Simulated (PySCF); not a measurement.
C6H9FO: NMR shielding calculation

C6H9FO, computed with GIAO PBE0/pcSseg-1 NMR shielding, non-relativistic, gas phase (PySCF 2.14.0).

The geometry comes from this level: GFN2-xTB, MD frame at 250 fs, 200 K. It belongs to a series of runs on one base structure; here: MD frame at 250 fs, 200 K. Figures and captions count atoms from 1; the log counts them from 0 in places.

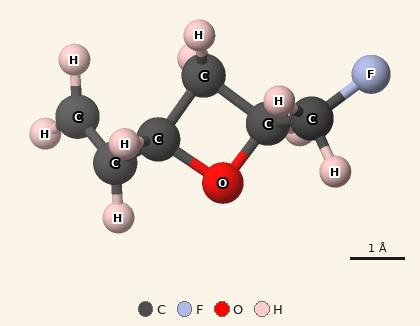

Figure 1. The structure (ball-and-stick view, seen at a tilt). Bond lengths as drawn: C–C 1.33 to 1.53 Å, C–F 1.41 Å, C–H 1.07 to 1.13 Å and C–O 1.41 to 1.47 Å.

Input file
```
{"job": {"kind": "nmr", "xc": "PBE0", "basis": "pcSseg-1", "pop": false}, "charge": 0, "multiplicity": 1}
C     -3.048800     0.148600    -0.623400
C     -2.234300    -0.210800     0.369200
C     -0.882200     0.384900     0.501900
C     -0.088500     0.417400    -0.770500
C      0.891500    -0.545600    -0.099300
C      2.242000    -0.082400     0.372100
F      3.259800    -0.302300    -0.571600
O      0.036200    -0.642200     1.019300
H     -2.807700     0.897500    -1.388000
H     -4.037800    -0.261800    -0.710300
H     -2.516600    -1.000400     1.042600
H     -0.956300     1.282600     1.181000
H      0.389500     1.407000    -0.942100
H     -0.721100     0.012700    -1.560900
H      0.903000    -1.538400    -0.589500
H      2.203500     0.951800     0.645600
H      2.563600    -0.700500     1.248700
```

The first line tells a small driver script what to run in PySCF; the rest is the geometry in Å.

Run on 1 CPU thread, shared host.

Command:
```bash
OMP_NUM_THREADS=1 python <driver script> task.json out
```

The program's output
```
coarse grid: 14272 points
cycle   1  E = -408.3703605925  dE =  1.104e+00  |g| = 7.330e-01  |ddm| = 3.593e+00
cycle   2  E = -408.2600487364  dE =  1.103e-01  |g| = 1.098e+00  |ddm| = 1.375e+00
cycle   3  E = -408.4674203611  dE = -2.074e-01  |g| = 1.107e-01  |ddm| = 9.060e-01
cycle   4  E = -408.4695648320  dE = -2.144e-03  |g| = 4.615e-02  |ddm| = 1.103e-01
cycle   5  E = -408.4699411551  dE = -3.763e-04  |g| = 1.311e-02  |ddm| = 4.136e-02
cycle   6  E = -408.4699685862  dE = -2.743e-05  |g| = 3.925e-03  |ddm| = 1.182e-02
cycle   7  E = -408.4699716076  dE = -3.021e-06  |g| = 5.906e-04  |ddm| = 3.116e-03
final grid: 138408 points
cycle   8  E = -408.5364145353  dE = -3.491e-05  |g| = 1.310e-02  |ddm| = 3.217e-02
cycle   9  E = -408.5363728626  dE =  4.167e-05  |g| = 2.024e-02  |ddm| = 2.215e-02
cycle  10  E = -408.5364483500  dE = -7.549e-05  |g| = 1.764e-03  |ddm| = 1.379e-02
cycle  11  E = -408.5364490257  dE = -6.757e-07  |g| = 2.662e-04  |ddm| = 1.596e-03
cycle  12  E = -408.5364490346  dE = -8.907e-09  |g| = 1.456e-04  |ddm| = 3.030e-04
cycle  13  E = -408.5364490378  dE = -3.140e-09  |g| = 2.389e-05  |ddm| = 1.053e-04
cycle  14  E = -408.5364490379  dE = -1.031e-10  |g| = 6.129e-06  |ddm| = 2.690e-05
```

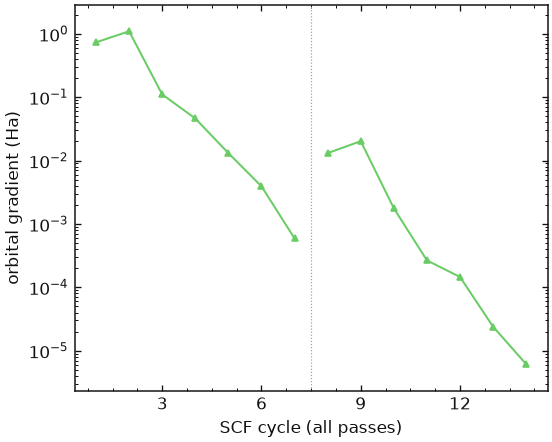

Figure 2. Convergence of the self-consistent field: orbital gradient against the SCF cycle. The dotted line marks the change from a coarse to the final integration grid. The first 7 cycles use a coarse grid, the final grid takes over at cycle 8, and the field converges after 14 cycles in all.

```
converged SCF energy = -408.5364490379

GIAO shielding tensors (ppm)
atom      isotropic    diamagn.    paramagn.     s11        s22        s33       span
  0 C       63.340     253.670    -190.330    -50.983     67.957    173.046    224.030
  1 C       25.722     256.697    -230.975   -101.744     38.066    140.842    242.586
  2 C      103.973     249.656    -145.683     77.607     91.177    143.135     65.529
  3 C      143.812     249.959    -106.146    122.088    143.604    165.745     43.657
  4 C      111.845     249.215    -137.369     86.261    100.182    149.093     62.831
  5 C       94.615     242.450    -147.836     61.600     74.901    147.342     85.742
  6 F      421.845     468.647     -46.803    392.876    420.515    452.143     59.267
  7 O      263.016     400.891    -137.875    174.786    269.754    344.508    169.722
  8 H       26.014      30.769      -4.755     22.368     25.350     30.323      7.955
  9 H       26.210      27.570      -1.361     23.480     25.703     29.446      5.966
 10 H       24.450      30.788      -6.339     20.681     25.327     27.342      6.660
 11 H       26.037      30.347      -4.310     22.477     26.311     29.323      6.846
 12 H       27.920      30.991      -3.071     25.148     27.337     31.274      6.126
 13 H       28.118      32.560      -4.442     24.930     28.322     31.101      6.171
 14 H       26.453      30.850      -4.397     23.102     26.073     30.183      7.082
 15 H       27.237      29.651      -2.414     24.149     27.741     29.820      5.671
 16 H       26.260      27.785      -1.525     22.212     27.725     28.844      6.632
```

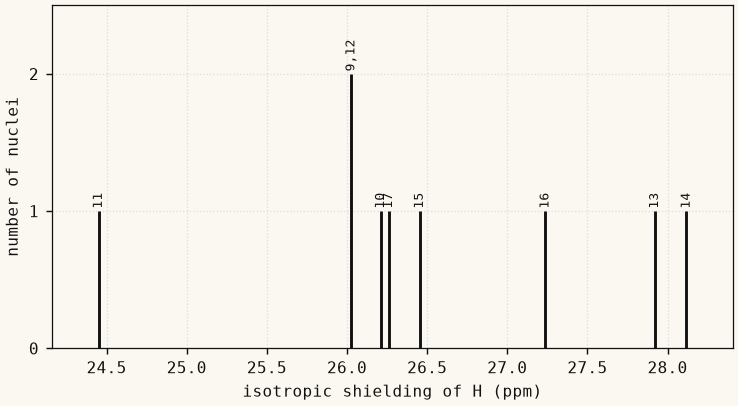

Figure 3. Isotropic shieldings of the hydrogen nuclei in this fixed geometry, labelled by atom number; shielding grows to the right, so chemical shift grows to the left. The least shielded is H11 (24.4 ppm), the most shielded H14 (28.1 ppm).

Results in brief

```json
{"quantity": "outcome", "value": "converged"}
{"quantity": "total energy", "value": "−408.536449 hartree"}
{"quantity": "HOMO", "value": "−7.55 eV"}
{"quantity": "LUMO", "value": "−0.15 eV"}
{"quantity": "dipole moment", "value": "2.15 D"}
{"quantity": "isotropic shielding, C", "value": "25.7 to 143.8 ppm"}
{"quantity": "isotropic shielding, F", "value": "421.8 ppm"}
{"quantity": "isotropic shielding, O", "value": "263.0 ppm"}
{"quantity": "isotropic shielding, H", "value": "24.4 to 28.1 ppm"}
{"quantity": "wall time", "value": "64 s"}
{"quantity": "peak memory", "value": "0.82 GiB"}
```

Hardware used: one thread of Intel Xeon at 2.5 GHz. The machine was shared with other jobs.
